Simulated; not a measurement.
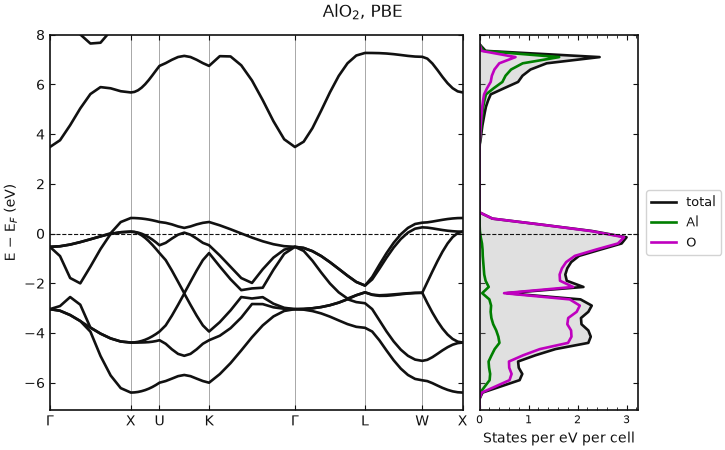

Band structure and density of states. Energies are counted from the Fermi level. The path runs straight from each named point to the next. The partial curves are projected on Löwdin-orthogonalised atomic shells.

**Which Bravais lattice do the labels of the path belong to?**

A face-centred cubic lattice: the path Γ–X–U–K–Γ–L–W–X runs through the special points of its Brillouin zone.

Calculation on AlO2, space group Fm-3m, 3 atoms in the cell.

Level of theory: DFT with PBE, PAW plane waves, no spin polarisation, 12×12×12 k mesh, 420 eV cutoff, Gaussian smearing of 0.26 eV.

**Metal, semiconductor or insulator?**

A metal: bands cross the Fermi level along this path.

**Which levels at K lie nearest to the Fermi level?**

At K the nearest levels lie 0.47 eV below and 0.46 eV above the Fermi level.

The structure was built from a prototype or by substitution, so it need not be a known phase. The electron count is odd and the run has no spin polarisation, so a magnetic state may lie lower. The cell is at −26 GPa in this functional.

Time and hardware: the run behind this (3 atoms in its input, 3 SCF iterations) took 11 s (wall time) on one thread (processor not recorded). The program was a development build.
